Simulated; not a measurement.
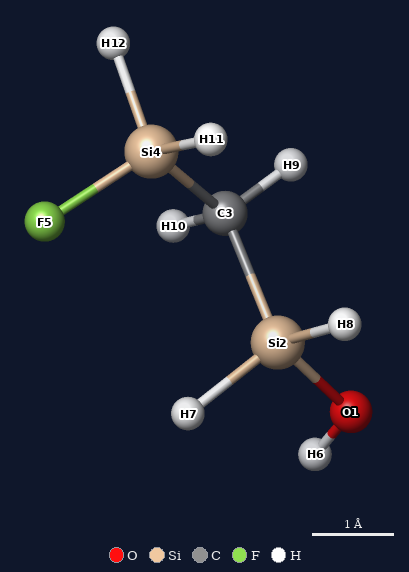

CH7FOSi2 (coarse preliminary run), before the relaxation. The picture is a ball-and-stick view, seen from a free direction.

The start comes from a force field.

Theory: RKS PBE-D4/def2-SVP.

Input
```yaml
crystal:
  periodic: [false, false, false]
  atoms:
    - {symbol: O, position_ang: [-1.506700, 1.987700, 1.039400]}
    - {symbol: Si, position_ang: [-0.409400, 1.178600, 0.083700]}
    - {symbol: C, position_ang: [-0.167300, -0.608100, 0.565800]}
    - {symbol: Si, position_ang: [1.083200, -1.260700, -0.578400]}
    - {symbol: F, position_ang: [0.457100, -1.334600, -2.069700]}
    - {symbol: H, position_ang: [-2.406700, 1.891800, 0.838000]}
    - {symbol: H, position_ang: [-0.934200, 1.264500, -1.293300]}
    - {symbol: H, position_ang: [0.859600, 1.919000, 0.146000]}
    - {symbol: H, position_ang: [0.160100, -0.654300, 1.580400]}
    - {symbol: H, position_ang: [-1.089600, -1.174000, 0.489900]}
    - {symbol: H, position_ang: [2.362600, -0.487600, -0.672400]}
    - {symbol: H, position_ang: [1.409400, -2.667300, -0.190000]}
basis:
  gaussian: {orbitals: def2-SVP}
hamiltonian: {xc: pbe, dispersion: d4}
relax: {f_tol: 0.03, max_steps: 200}
```

Run as
```bash
dft run in.yaml --threads 4 --pin off --events-out ev --progress --plain --max-ram 10444MiB
```

Question: What does the optimiser find from here?

Answer: The largest move after the best rigid fit is that of H11, 0.71 Å. Largest moves by element: H 0.71 Å, F 0.66 Å, Si 0.25 Å, O 0.19 Å, C 0.10 Å. Near-neighbour distances that change, for instance: C3–Si4 1.816 → 1.875 Å, C3–H9 1.067 → 1.113 Å, O1–H6 0.927 → 0.973 Å, Si2–H7 1.476 → 1.506 Å. Bond angles that change, for instance: Si2–C3–Si4 105.7° → 113.4°, C3–Si4–H11 116.2° → 110.8°, O1–Si2–H7 105.8° → 111.2°. Among other motions, groups turn about C3–Si4 by about 30°. The energy falls by 7.19 kcal/mol in 16 geometry steps. The largest force component goes from 2.4 to 0.009 eV/Å. Cost: 22 s on 4 threads of Arm Neoverse V1, with other jobs on the host.

The structure at the end:

```xyz
12

O    -1.3746    2.1101    1.0946
Si   -0.5855    1.2132   -0.0949
C    -0.1625   -0.5404    0.4903
Si    1.1934   -1.3548   -0.5162
F     0.9797   -0.9337   -2.0949
H    -2.2915    1.8413    1.2757
H    -1.4197    1.1153   -1.3453
H     0.6822    1.9665   -0.3609
H     0.1831   -0.4795    1.5464
H    -1.0764   -1.1721    0.4756
H     2.5447   -0.8557   -0.0915
H     1.1452   -2.8551   -0.4395
```

After the run, drawn alike:

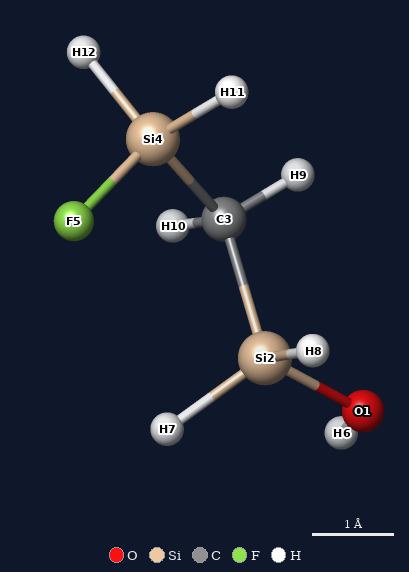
